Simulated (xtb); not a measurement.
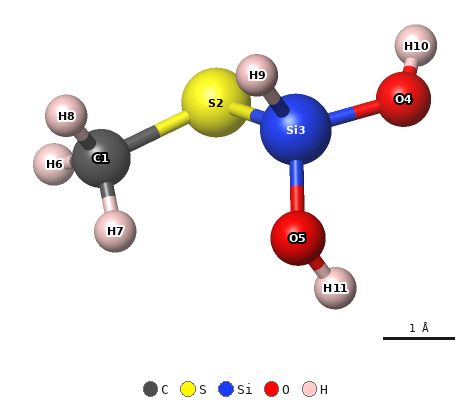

*The structure as given in the input (ball-and-stick view, seen at a tilt; atoms are numbered from 1 in the order of the input).*

Bond lengths as drawn: C–H 1.04 to 1.22 Å, C–S 1.90 Å, H–O 0.94 to 1.00 Å, H–Si 1.51 Å, O–Si 1.62 to 1.64 Å and S–Si 2.15 Å.

CH$_{6}$O$_{2}$SSi: geometry relaxation (part 1 of 4)

CH$_{6}$O$_{2}$SSi, SMILES CS[SiH](O)O, computed with GFN2-xTB (xtb 6.7.1).

### Log
```
* xtb version 6.7.1
   ID    Z sym.   atoms
    1    6 C      1
    2   16 S      2
    3   14 Si     3
    4    8 O      4, 5
    5    1 H      6-11

           -------------------------------------------------
          |                Calculation Setup                |
           -------------------------------------------------

          program call               : xtb geom.xyz --opt vtight --uhf 0 --gfn2 -P 1
          coordinate file            : geom.xyz
          omp threads                :                     1

           -------------------------------------------------
          |                 G F N 2 - x T B                 |
           -------------------------------------------------

      * Hamiltonian:
        H0-scaling (s, p, d)           1.850000    2.230000    2.230000
        zeta-weighting                 0.500000
      * Dispersion:
        s8                             2.700000
        a1                             0.520000
        a2                             5.000000
        s9                             5.000000
      * Repulsion:
        kExp                           1.500000    1.000000
        rExp                           1.000000
      * Coulomb:
        alpha                          2.000000
        third order                    shell-resolved
        anisotropic                    true
        a3                             3.000000
        a5                             4.000000
        cn-shift                       1.200000
        cn-exp                         4.000000
        max-rad                        5.000000

          ...................................................
          :                      SETUP                      :
          :.................................................:
          :  # basis functions                  38          :
          :  # atomic orbitals                  36          :
          :  # shells                           18          :
          :  # electrons                        32          :
          :  max. iterations                   250          :
          :  Hamiltonian                  GFN2-xTB          :
          :  restarted?                      false          :
          :  GBSA solvation                  false          :
          :  PC potential                    false          :
          :  electronic temp.          300.0000000     K    :
          :  accuracy                    1.0000000          :
          :  -> integral cutoff          0.2500000E+02      :
          :  -> integral neglect         0.1000000E-07      :
          :  -> SCF convergence          0.1000000E-05 Eh   :
          :  -> wf. convergence          0.1000000E-03 e    :
          :  Broyden damping             0.4000000          :
          :  net charge                          0          :
          :  unpaired electrons                  0          :
          ...................................................

 iter      E             dE          RMSdq      gap      omega  full diag
   1    -18.4536065 -0.184536E+02  0.690E+00    4.96       0.0  T
   2    -18.5163968 -0.627903E-01  0.350E+00    4.31       1.0  T
   3    -18.5168929 -0.496071E-03  0.220E+00    4.28       1.0  T
   4    -18.5245682 -0.767524E-02  0.107E+00    4.10       1.0  T
   5    -18.5223561  0.221201E-02  0.804E-01    4.18       1.0  T
   6    -18.5263505 -0.399440E-02  0.265E-01    4.18       1.0  T
   7    -18.5267219 -0.371354E-03  0.799E-02    4.15       1.0  T
   8    -18.5267212  0.654997E-06  0.365E-02    4.16       1.0  T
   9    -18.5267246 -0.337130E-05  0.129E-02    4.15       2.3  T
  10    -18.5267250 -0.427069E-06  0.295E-03    4.16      10.2  T
  11    -18.5267251 -0.903173E-08  0.203E-03    4.16      14.9  T
  12    -18.5267251 -0.605205E-08  0.456E-04    4.16      66.2  T
  13    -18.5267251 -0.460751E-10  0.151E-04    4.16     199.1  T

   *** convergence criteria satisfied after 13 iterations ***

         #    Occupation            Energy/Eh            Energy/eV
      -------------------------------------------------------------
         1        2.0000           -0.7917904             -21.5457
       ...           ...                  ...                  ...
        10        2.0000           -0.4908298             -13.3562
        11        2.0000           -0.4843077             -13.1787
        12        2.0000           -0.4779466             -13.0056
        13        2.0000           -0.4617376             -12.5645
        14        2.0000           -0.4576744             -12.4540
        15        2.0000           -0.4017644             -10.9326
        16        2.0000           -0.3652293              -9.9384 (HOMO)
        17                         -0.2125285              -5.7832 (LUMO)
        18                         -0.1460472              -3.9741
        19                         -0.1368583              -3.7241
        20                         -0.1229829              -3.3465
        21                         -0.0403309              -1.0975
       ...                                ...                  ...
        36                          0.8205578              22.3285
      -------------------------------------------------------------
                  HL-Gap            0.1527008 Eh            4.1552 eV
             Fermi-level           -0.2888789 Eh           -7.8608 eV

 SCC (total)                   0 d,  0 h,  0 min,  0.012 sec
 SCC setup                      ...        0 min,  0.000 sec (  1.832%)
 Dispersion                     ...        0 min,  0.000 sec (  0.533%)
 classical contributions        ...        0 min,  0.000 sec (  0.217%)
 integral evaluation            ...        0 min,  0.002 sec ( 15.525%)
 iterations                     ...        0 min,  0.006 sec ( 52.679%)
 molecular gradient             ...        0 min,  0.003 sec ( 27.710%)
 printout                       ...        0 min,  0.000 sec (  1.397%)

         :::::::::::::::::::::::::::::::::::::::::::::::::::::
         ::                     SUMMARY                     ::
         :::::::::::::::::::::::::::::::::::::::::::::::::::::
         :: total energy             -18.406759528889 Eh    ::
         :: gradient norm              0.116058275229 Eh/a0 ::
         :: HOMO-LUMO gap              4.155200581031 eV    ::
         ::.................................................::
         :: SCC energy               -18.526715063150 Eh    ::
         :: -> isotropic ES            0.068612975158 Eh    ::
         :: -> anisotropic ES          0.001041301247 Eh    ::
         :: -> anisotropic XC          0.003816157205 Eh    ::
         :: -> dispersion             -0.006954696574 Eh    ::
         :: repulsion energy           0.119955534260 Eh    ::
         :: add. restraining           0.000000000000 Eh    ::
         :: total charge               0.000000000000 e     ::
         :::::::::::::::::::::::::::::::::::::::::::::::::::::

      -----------------------------------------------------------
     |                   =====================                   |
     |                        A N C O P T                        |
     |                   =====================                   |
     |               Approximate Normal Coordinate               |
     |                Rational Function Optimizer                |
      -----------------------------------------------------------
      -----------------------------------------------------------
     |                   =====================                   |
     |                        A N C O P T                        |
     |                   =====================                   |
     |               Approximate Normal Coordinate               |
     |                Rational Function Optimizer                |
      -----------------------------------------------------------

          ...................................................
          :                      SETUP                      :
          :.................................................:
          :   optimization level         verytight          :
          :   max. optcycles                   220          :
          :   ANC micro-cycles                  20          :
          :   degrees of freedom                27          :
          :.................................................:
          :   RF solver                   davidson          :
          :   write xtbopt.log                true          :
          :   linear?                        false          :
          :   energy convergence         0.1000000E-06 Eh   :
          :   grad. convergence          0.2000000E-03 Eh/α :
          :   maxmium RF displ.          1.0000000          :
          :   Hlow (freq-cutoff)         0.1000000E-01      :
          :   Hmax (freq-cutoff)         5.0000000          :
          :   S6 in model hess.         20.0000000          :
          ...................................................

generating ANC from exact Hessian ...
Using Lindh-Hessian (1995)
 Shifting diagonal of input Hessian by    9.7336823287051451E-003
 Lowest  eigenvalues of input Hessian
    0.000000    0.000000    0.000000    0.000000    0.000000    0.000000
    0.010000    0.010653    0.011041    0.015764    0.016602    0.031940
    0.038565    0.039810    0.045828    0.048025    0.066296    0.089658
 Highest eigenvalues
    0.899055    1.007407    1.132620    1.246685    1.607686    1.904992

........................................................................
.............................. CYCLE    1 ..............................
........................................................................

 iter      E             dE          RMSdq      gap      omega  full diag
   1    -18.5267251 -0.185267E+02  0.660E-05    4.16       0.0  T
   2    -18.5267251 -0.299494E-11  0.353E-05    4.16     853.7  T
   3    -18.5267251  0.824230E-12  0.315E-05    4.16     958.4  T
     SCC iter.                  ...        0 min,  0.002 sec
     gradient                   ...        0 min,  0.003 sec
 * total energy  :   -18.4067595 Eh     change       -0.1206253E-09 Eh
   gradient norm :     0.1160581 Eh/α   predicted     0.0000000E+00 (-100.00%)
   displ. norm   :     0.2975375 α      lambda       -0.2461214E-01
   maximum displ.:     0.1613796 α      in ANC's #15, #19, #7, ...

........................................................................
.............................. CYCLE    2 ..............................
........................................................................

 iter      E             dE          RMSdq      gap      omega  full diag
   1    -18.5562361 -0.185562E+02  0.634E-01    4.54       0.0  T
   2    -18.5563006 -0.645242E-04  0.379E-01    4.50       1.0  T
   3    -18.5563006 -0.162335E-08  0.956E-02    4.49       1.0  T
   4    -18.5563119 -0.112620E-04  0.616E-02    4.48       1.0  T
   5    -18.5563165 -0.457232E-05  0.294E-02    4.49       1.0  T
   6    -18.5563184 -0.194826E-05  0.112E-02    4.48       2.7  T
   7    -18.5563185 -0.824901E-07  0.386E-03    4.48       7.8  T
   8    -18.5563185 -0.535488E-08  0.790E-04    4.48      38.2  T
   9    -18.5563185 -0.170974E-09  0.259E-04    4.48     116.3  T
     SCC iter.                  ...        0 min,  0.004 sec
     gradient                   ...        0 min,  0.004 sec
 * total energy  :   -18.4232501 Eh     change       -0.1649061E-01 Eh
   gradient norm :     0.0422803 Eh/α   predicted    -0.1339551E-01 ( -18.77%)
   displ. norm   :     0.2098587 α      lambda       -0.5262752E-02
   maximum displ.:     0.0952705 α      in ANC's #19, #10, #8, ...

........................................................................
.............................. CYCLE    3 ..............................
........................................................................

 iter      E             dE          RMSdq      gap      omega  full diag
   1    -18.5724651 -0.185725E+02  0.337E-01    4.58       0.0  T
   2    -18.5724993 -0.342276E-04  0.204E-01    4.57       1.0  T
   3    -18.5724911  0.825975E-05  0.762E-02    4.57       1.0  T
   4    -18.5725063 -0.151619E-04  0.305E-02    4.56       1.0  T
   5    -18.5725073 -0.104725E-05  0.158E-02    4.57       1.9  T
   6    -18.5725079 -0.634973E-06  0.661E-03    4.57       4.6  T
   7    -18.5725079 -0.279010E-08  0.218E-03    4.57      13.9  T
   8    -18.5725079 -0.357755E-08  0.921E-04    4.57      32.7  T
   9    -18.5725079 -0.686356E-09  0.343E-04    4.57      88.0  T
     SCC iter.                  ...        0 min,  0.005 sec
     gradient                   ...        0 min,  0.004 sec
 * total energy  :   -18.4242708 Eh     change       -0.1020689E-02 Eh
   gradient norm :     0.0304671 Eh/α   predicted    -0.2747264E-02 ( 169.16%)
   displ. norm   :     0.1075897 α      lambda       -0.1904524E-02
   maximum displ.:     0.0611620 α      in ANC's #7, #11, #19, ...

........................................................................
.............................. CYCLE    4 ..............................
........................................................................

 iter      E             dE          RMSdq      gap      omega  full diag
   1    -18.5671912 -0.185672E+02  0.176E-01    4.58       0.0  T
   2    -18.5672028 -0.115620E-04  0.105E-01    4.58       1.0  T
   3    -18.5672026  0.200653E-06  0.353E-02    4.58       1.0  T
   4    -18.5672044 -0.183659E-05  0.130E-02    4.58       2.3  T
   5    -18.5672044  0.343014E-07  0.721E-03    4.58       4.2  T
   6    -18.5672046 -0.172578E-06  0.343E-03    4.58       8.8  T
   7    -18.5672046 -0.744950E-08  0.644E-04    4.58      46.8  T
   8    -18.5672046 -0.215017E-09  0.277E-04    4.58     108.9  T
     SCC iter.                  ...        0 min,  0.004 sec
     gradient                   ...        0 min,  0.004 sec
 * total energy  :   -18.4251456 Eh     change       -0.8747951E-03 Eh
   gradient norm :     0.0064704 Eh/α   predicted    -0.9632866E-03 (  10.12%)
   displ. norm   :     0.0341127 α      lambda       -0.8047155E-04
   maximum displ.:     0.0166914 α      in ANC's #2, #11, #1, ...

........................................................................
.............................. CYCLE    5 ..............................
........................................................................

 iter      E             dE          RMSdq      gap      omega  full diag
   1    -18.5674165 -0.185674E+02  0.582E-02    4.58       0.0  T
   2    -18.5674172 -0.700930E-06  0.320E-02    4.57       1.0  T
   3    -18.5674171  0.101721E-06  0.964E-03    4.57       3.1  T
   4    -18.5674173 -0.187452E-06  0.365E-03    4.57       8.3  T
   5    -18.5674173 -0.223514E-07  0.263E-03    4.57      11.5  T
   6    -18.5674173 -0.146807E-07  0.123E-03    4.57      24.6  T
   7    -18.5674173 -0.746265E-09  0.423E-04    4.57      71.2  T
   8    -18.5674173 -0.841744E-10  0.114E-04    4.57     265.2  T
     SCC iter.                  ...        0 min,  0.004 sec
     gradient                   ...        0 min,  0.004 sec
 * total energy  :   -18.4251907 Eh     change       -0.4503085E-04 Eh
   gradient norm :     0.0036707 Eh/α   predicted    -0.4028149E-04 ( -10.55%)
   displ. norm   :     0.0390888 α      lambda       -0.3782622E-04
   maximum displ.:     0.0298382 α      in ANC's #2, #1, #14, ...

........................................................................
.............................. CYCLE    6 ..............................
........................................................................
```

Time and hardware: the xtb run behind this (11 atoms in its input) took 0.23 s of wall time on one thread of Intel Xeon at 2.7 GHz. Command: `xtb geom.xyz --opt vtight --uhf 0 --gfn2 -P 1 > out.txt`. The host was shared, so the time is rough.
